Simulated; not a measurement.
# Which metal contacts In2Te2? The Schottky-Mott estimate

If a metal and one layer of In2Te2 lined up by their vacuum levels alone, the barrier for electrons would be the work function less the affinity, and that for holes the ionisation energy less the work function. What does that give for common contact metals?

Set-up. Plane waves with PAW datasets (the program's set soft_2), PBE. Layers: cell and atoms relaxed with a dispersion term, band edges read against the vacuum level. Here the gap is 1.62 eV, the ionisation energy 5.46 eV and the affinity 3.84 eV. Metals: relaxed slabs of 7 layers at the tabulated experimental lattice constant, Fermi-Dirac smearing of 0.1 eV, Ni with spin. Labels allow 0.1 eV either way.

Results:

| metal | work function (eV) | barrier for electrons (eV) | barrier for holes (eV) | by the rule |
| --- | --- | --- | --- | --- |
| Sc(0001) | 3.59 | −0.25 | 1.87 | no barrier for electrons |
| Al(111) | 4.03 | 0.19 | 1.43 | favours electrons |
| Hf(0001) | 4.33 | 0.49 | 1.13 | favours electrons |
| Ti(0001) | 4.37 | 0.53 | 1.09 | favours electrons |
| Ag(111) | 4.49 | 0.65 | 0.97 | favours electrons |
| Mo(110) | 4.56 | 0.72 | 0.90 | mid-gap |
| Cu(111) | 4.82 | 0.98 | 0.64 | favours holes |
| W(110) | 4.84 | 1.00 | 0.62 | favours holes |
| Ru(0001) | 5.01 | 1.17 | 0.45 | favours holes |
| Ni(111) | 5.06 | 1.22 | 0.40 | favours holes |
| Pd(111) | 5.24 | 1.40 | 0.22 | favours holes |
| Au(111) | 5.27 | 1.43 | 0.19 | favours holes |
| Pt(111) | 5.71 | 1.87 | −0.25 | no barrier for holes |

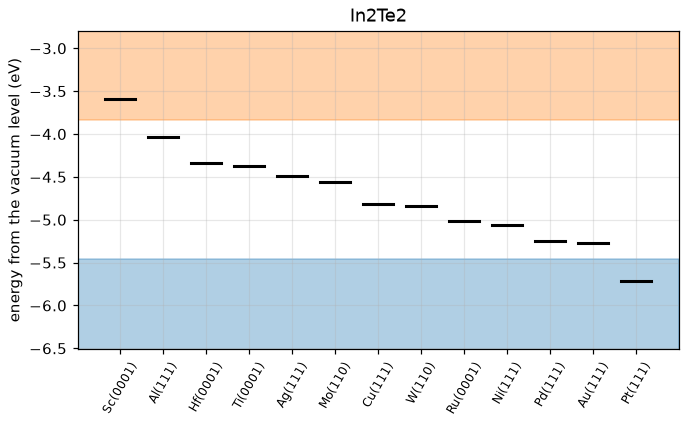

Fermi levels of the metals (black) against the layer's valence band (blue) and conduction band (orange).

**Answer.** By the rule the Fermi level lies over the conduction edge for 1, inside the gap for 11 and under the valence edge for 1 of the 13 metals. The middle of the gap lies 4.65 eV under the vacuum level: metals with a smaller work function favour electrons, those with a larger one holes. Worked for Cu(111): 4.82 − 3.84 = 0.98 eV and 5.46 − 4.82 = 0.64 eV, which add up to the gap, 1.62 eV.

**Limits.** This is the limit without any interaction. A real contact lowers the metal's work function by compressing its electron tail, moves charge and can pin the Fermi level, so barriers at bonded contacts depend far less on the metal; van der Waals contacts come nearer to the rule. The layer is built from a prototype, and its stability was not tested. PBE gaps usually lie under quasiparticle gaps, which makes the two barriers together too small, and a missing barrier can be an artefact of that. Spin-orbit coupling is left out; in such layers it splits the valence bands and can move the edges by a tenth of an eV or more. The table is a selection: not every member that was run is listed.

Wall times in the study that this comes from, which may hold more runs than are used here, on shared hosts:

| run | level | formula | atoms | k-mesh | cutoff | hardware | runs | wall time |
| --- | --- | --- | --- | --- | --- | --- | --- | --- |
| cell relaxation | PBE-D3(BJ) | InTe | 4 | 12×12×1 | 420 eV | 2 threads of Arm Neoverse V1 | 1 | 3 min |
| SCF, bands and DOS | PBE-D3(BJ) | InTe | 4 | 12×12×1 | 420 eV | 2 threads of Arm Neoverse V1 | 1 | 30 s |
| SCF and bands | PBE-D3(BJ) | InTe | 4 | 12×12×1 | 420 eV | 2 threads of Arm Neoverse V1 | 2 | 31 s each |
| SCF | PBE | Sc | 7 | 14×14×1 | 420 eV to 1350 eV | 2 threads of Intel Xeon 6975P-C (Granite Rapids) | 3 | 40 s to 3.2 min each |
| SCF | LDA | Sc | 7 | 14×14×1 | 420 eV to 1061.2 eV | 2 threads of Intel Xeon 6975P-C (Granite Rapids) | 2 | 42 s to 3.1 min each |
| SCF | PBEsol | Sc | 7 | 14×14×1 | 420 eV | 2 threads of Intel Xeon 6975P-C (Granite Rapids) | 1 | 42 s |
| SCF | RPBE | Sc | 7 | 14×14×1 | 420 eV | 2 threads of Intel Xeon 6975P-C (Granite Rapids) | 1 | 43 s |
| SCF | r2SCAN | Sc | 7 | 14×14×1 | 500 eV | 2 threads of Intel Xeon 6975P-C (Granite Rapids) | 1 | 67 s |
| relaxation of atoms | PBE | Sc | 7 | 14×14×1 | 420 eV | 2 threads of Intel Xeon 6975P-C (Granite Rapids) | 1 | 50 s |
| SCF | PBE | Al | 7 | 16×16×1 | 420 eV to 570 eV | 2 threads of Arm Neoverse V2 | 3 | 8.6 to 12 s each |
| SCF | LDA | Al | 7 | 16×16×1 | 420 eV to 598.7 eV | 2 threads of Arm Neoverse V2 | 2 | 8.1 to 12 s each |
| SCF | PBEsol | Al | 7 | 16×16×1 | 420 eV | 2 threads of Arm Neoverse V2 | 1 | 7.6 s |
| SCF | RPBE | Al | 7 | 16×16×1 | 420 eV | 2 threads of Arm Neoverse V2 | 1 | 7.6 s |
| SCF | r2SCAN | Al | 7 | 16×16×1 | 500 eV | 2 threads of Arm Neoverse V2 | 1 | 16 s |
| relaxation of atoms | PBE | Al | 7 | 16×16×1 | 420 eV | 2 threads of Arm Neoverse V2 | 1 | 13 s |
| SCF | PBE | Hf | 7 | 15×15×1 | 420 eV to 1230 eV | 4 threads of Intel Xeon 6975P-C (Granite Rapids) | 3 | 51 s to 2.9 min each |
| SCF | LDA | Hf | 7 | 15×15×1 | 420 eV to 789.1 eV | 4 threads of Intel Xeon 6975P-C (Granite Rapids) | 2 | 45 to 48 s each |
| SCF | PBEsol | Hf | 7 | 15×15×1 | 420 eV | 4 threads of Intel Xeon 6975P-C (Granite Rapids) | 1 | 49 s |
| SCF | RPBE | Hf | 7 | 15×15×1 | 420 eV | 4 threads of Intel Xeon 6975P-C (Granite Rapids) | 1 | 49 s |
| SCF | r2SCAN | Hf | 7 | 15×15×1 | 500 eV | 4 threads of Intel Xeon 6975P-C (Granite Rapids) | 1 | 85 s |
| relaxation of atoms | PBE | Hf | 7 | 15×15×1 | 420 eV | 4 threads of Intel Xeon 6975P-C (Granite Rapids) | 1 | 2.8 min |
| SCF | PBE, spin-orbit | Hf | 7 | 15×15×1 | 420 eV | 4 threads of Intel Xeon 6975P-C (Granite Rapids) | 1 | 5.3 min |
| SCF | PBE | Ti | 7 | 16×16×1 | 420 eV to 1230 eV | 2 threads of Arm Neoverse N1 | 3 | 63 s to 7.6 min each |
| SCF | LDA | Ti | 7 | 16×16×1 | 420 eV to 1142.9 eV | 2 threads of Arm Neoverse N1 | 2 | 63 s to 6.5 min each |
| SCF | PBEsol | Ti | 7 | 16×16×1 | 420 eV | 2 threads of Arm Neoverse N1 | 1 | 62 s |
| SCF | RPBE | Ti | 7 | 16×16×1 | 420 eV | 2 threads of Arm Neoverse N1 | 1 | 60 s |
| SCF | r2SCAN | Ti | 7 | 16×16×1 | 500 eV | 2 threads of Arm Neoverse N1 | 1 | 2.1 min |
| relaxation of atoms | PBE | Ti | 7 | 16×16×1 | 420 eV | 2 threads of Arm Neoverse N1 | 1 | 3.1 min |
| SCF | PBE | various | 7 | 16×16×1 to 18×18×1 | 420 eV to 1800 eV | 4 threads of Arm Neoverse N1 | 24 | 37 s to 23 min each |
| SCF | LDA | various | 7 | 16×16×1 to 18×18×1 | 420 eV to 1251.7 eV | 4 threads of Arm Neoverse N1 | 16 | 36 s to 5.9 min each |
| SCF | PBEsol | various | 7 | 16×16×1 to 18×18×1 | 420 eV | 4 threads of Arm Neoverse N1 | 8 | 37 s to 1.7 min each |
| SCF | RPBE | various | 7 | 16×16×1 to 18×18×1 | 420 eV | 4 threads of Arm Neoverse N1 | 8 | 36 s to 1.7 min each |
| SCF | r2SCAN | various | 7 | 16×16×1 to 18×18×1 | 500 eV | 4 threads of Arm Neoverse N1 | 8 | 73 s to 3.1 min each |
| relaxation of atoms | PBE | various | 7 | 16×16×1 to 18×18×1 | 420 eV | 4 threads of Arm Neoverse N1 | 8 | 82 s to 4.4 min each |
| SCF | PBE, spin-orbit | various | 7 | 16×16×1 to 17×17×1 | 420 eV | 4 threads of Arm Neoverse N1 | 7 | 4.8 to 13 min each |
| SCF | PBE, spin-polarised | Ni | 7 | 19×19×1 | 420 eV to 1400 eV | 4 threads of Arm Neoverse N1 | 2 | 2.9 to 15 min each |
| SCF | LDA, spin-polarised | Ni | 7 | 19×19×1 | 420 eV to 1333.4 eV | 4 threads of Arm Neoverse N1 | 2 | 3.7 to 14 min each |
| SCF | PBEsol, spin-polarised | Ni | 7 | 19×19×1 | 420 eV | 4 threads of Arm Neoverse N1 | 1 | 2.9 min |
| SCF | RPBE, spin-polarised | Ni | 7 | 19×19×1 | 420 eV | 4 threads of Arm Neoverse N1 | 1 | 2.8 min |
| SCF | r2SCAN, spin-polarised | Ni | 7 | 19×19×1 | 500 eV | 4 threads of Arm Neoverse N1 | 1 | 34 min |
| relaxation of atoms | PBE, spin-polarised | Ni | 7 | 19×19×1 | 420 eV | 4 threads of Arm Neoverse N1 | 1 | 4.9 min |
